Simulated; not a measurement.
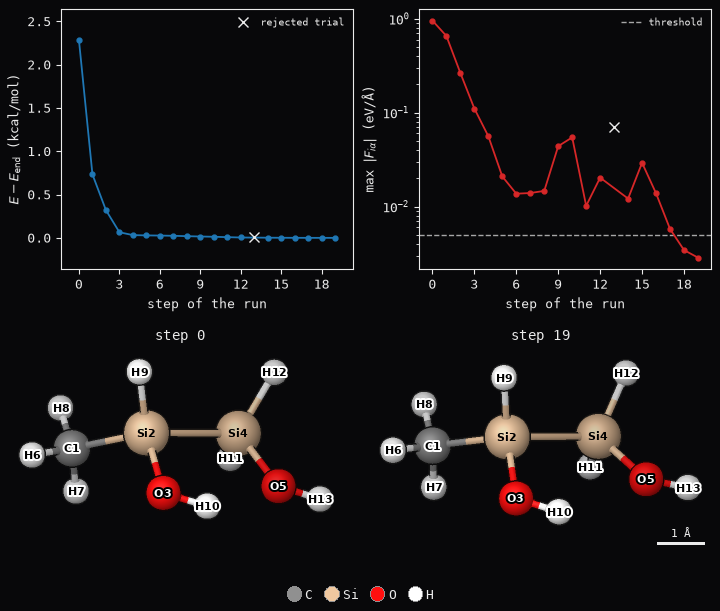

First and last geometry of a relaxation of CH₈O₂Si₂, with the history of the run. A ball-and-stick model, seen from a free direction.

The start comes from PBE-D4/def2-SVP.

Computed with RKS PBE0-D4/def2-TZVP. (force threshold 0.005 eV/Å; at most 150 steps)

Did the run converge, and what did it change?

Answer. It converged. The atom that moves furthest after the best rigid fit is H13 (0.30 Å). By element the largest moves are H 0.30 Å, O 0.22 Å, Si 0.08 Å, C 0.06 Å. Near-neighbour distances that change, for instance: Si4–O5 1.711 → 1.667 Å, Si2–O3 1.689 → 1.656 Å, O3–H10 0.983 → 0.961 Å, C1–Si2 1.881 → 1.861 Å. Bond angles that change, for instance: Si2–O3–H10 109.4° → 114.6°, Si2–Si4–O5 95.6° → 100.3°, O3–Si2–Si4 99.7° → 104.3°. The energy falls by 2.28 kcal/mol in 18 accepted moves (19 points after the start). The largest force component goes from 0.96 to 0.0029 eV/Å. The line search rejected the trial step at point 13 of the run, counted from 0.

A run of the PBE0-D4/def2-TZVP relaxation behind this (13 atoms in its input) took 71 s of wall time on 4 threads of Arm Neoverse V2. Command: `dft run in.yaml --threads 4 --pin off --events-out ev --progress --plain --max-ram 10444MiB`. The host was shared with other jobs. The program was a development build.
